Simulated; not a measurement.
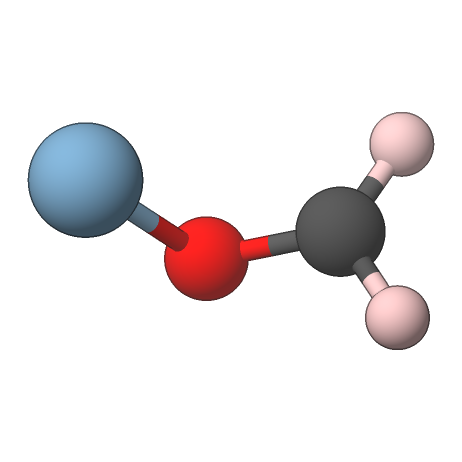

Rendered structure (ball-and-stick style). Every bond is drawn as one stick, whatever its order. Colours: carbon dark grey, oxygen red, aluminium light blue, hydrogen pink.

Charge 0, doublet.

Count the atoms of each element.

CH2AlO, 5 atoms: 1 carbon, 2 hydrogen, 1 aluminium and 1 oxygen.

How many bonds of each kind are drawn?

2 C–H, 1 C–O, 1 Al–O. Sticks follow a distance rule.

How many sets of symmetry-equivalent atoms are there?

4: 1 C, 1 O, 1 Al, 2 H.

The parts below concern this one geometry. Atoms keep their numbers from picture to picture. The computed structure is the end point of a PBE0-D4/def2-TZVP optimisation. No frequency run is at hand to confirm it as a minimum.

### Electronic properties

No frequency run is at hand to confirm it as a minimum. Method: UHF-CCSD(T), frozen core/def2-TZVPP.

Computed properties:

- ⟨S²⟩ of the determinant: 0.767
- T1 diagnostic: 0.020

### Dipole moment

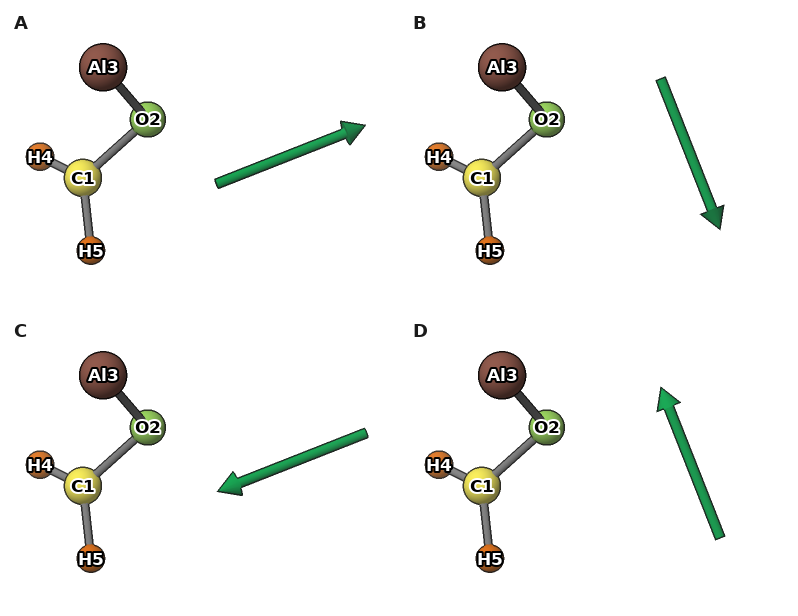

The same molecule four times, each with an arrow. No frequency run is at hand to confirm it as a minimum. Properties computed with UKS PBE0-D4/def2-TZVP.

Which arrow points along the dipole moment, from the negative to the positive end?

C. The dipole moment is 0.54 D; it points from the side of O2 to the side of H4, H5 (the outermost atoms at the two ends).

### Charges

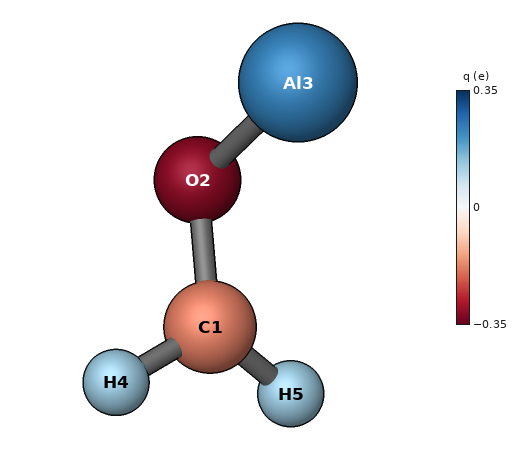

Atoms are coloured by their Mulliken charges. No frequency run is at hand to confirm it as a minimum. Level of theory: UKS PBE0-D4/def2-TZVP.

List the Mulliken charges.

```tsv
atom	value (e)
C1	−0.18
O2	−0.31
Al3	0.24
H4	0.13
H5	0.13
```

Mulliken values depend strongly on the basis set and can even reverse the polarity of a bond.

Wall times with 5 atoms in the input: PBE0-D4/def2-TZVP relaxation, 27 s; CCSD(T)/def2-TZVPP, 28 s. They ran on 2 threads of Arm Neoverse V2. Launch command: `dft run in.yaml --threads 2 --pin off --events-out ev --progress --plain --max-ram 4352MiB`. The times give a sense of scale, and aren't a controlled comparison. The hosts were shared with other jobs. The program was a development build.
